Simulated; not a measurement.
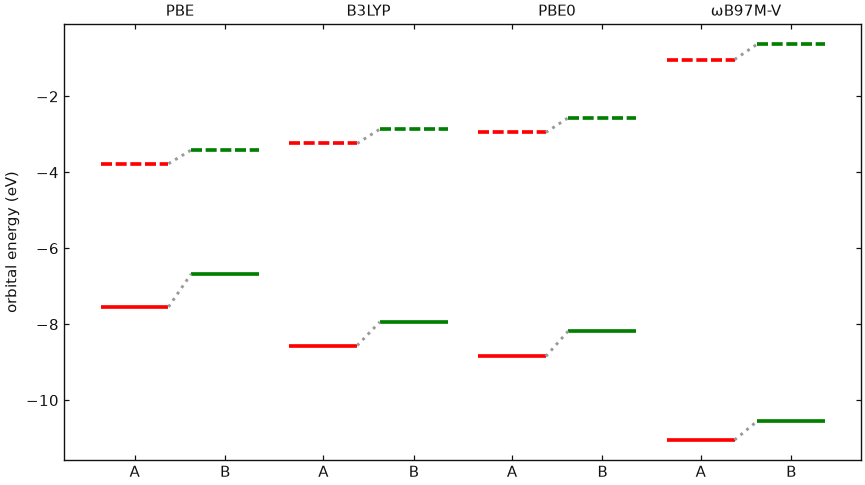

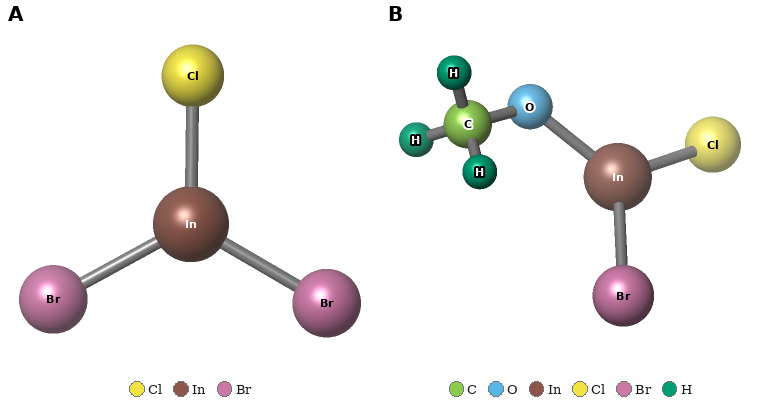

One change: A, InBr₂Cl (SMILES [Cl][In]([Br])[Br]), becomes B, CH₃BrClInO (SMILES C[O][In]([Cl])[Br]). Br on In is replaced by CH₃O (bound through O). HOMO (solid) and LUMO (dashed) computed in def2-TZVPP at PBE0-D4/def2-TZVP geometries, both minima by their frequencies, gas phase.

> What does the change do to HOMO and LUMO?

PBE: the HOMO rises by 0.87 eV, the LUMO rises by 0.36 eV, and the separation goes from 3.77 to 3.26 eV. B3LYP: the HOMO rises by 0.62 eV, the LUMO rises by 0.38 eV, and the separation goes from 5.32 to 5.08 eV. PBE0: the HOMO rises by 0.67 eV, the LUMO rises by 0.39 eV, and the separation goes from 5.90 to 5.61 eV. ωB97M-V: the HOMO rises by 0.50 eV, the LUMO rises by 0.41 eV, and the separation goes from 10.02 to 9.93 eV.

> Do the functionals agree on the effect?

They agree on the direction for both levels; the HOMO shift lies between 0.50 and 0.87 eV and the LUMO shift between 0.36 and 0.41 eV, while the separations themselves differ by up to 6.7 eV between functionals.

Caveats: core potentials past krypton; spin-orbit coupling is left out, and with In it can shift these values; one conformer of each flexible molecule.
